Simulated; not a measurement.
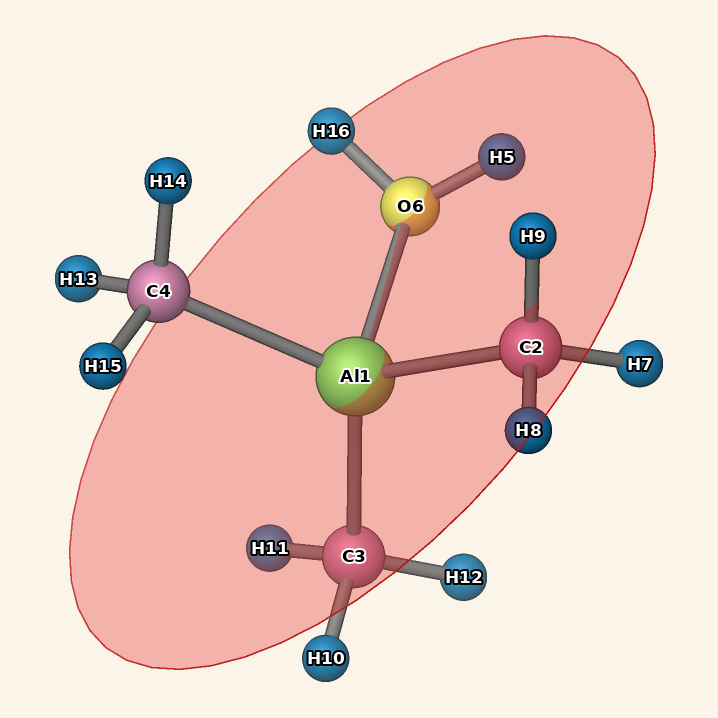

A disc through the centre of mass is drawn in. Depth is shown by fading: the farther an atom, the more it takes the colour of the background. The computed structure is the end point of a PBE0-D4/def2-TZVP optimisation.

Question: Is the plane of the disc a mirror plane of the structure?

Answer: No. The point group is Cs, with 1 mirror plane, and this plane isn't one of its mirror planes.

Time and hardware: the PBE0-D4/def2-TZVP run behind this (16 atoms in its input) needed 32 s (wall time) on 8 threads of Arm Neoverse V1. The host was shared, so the time is rough. The program was a development build.
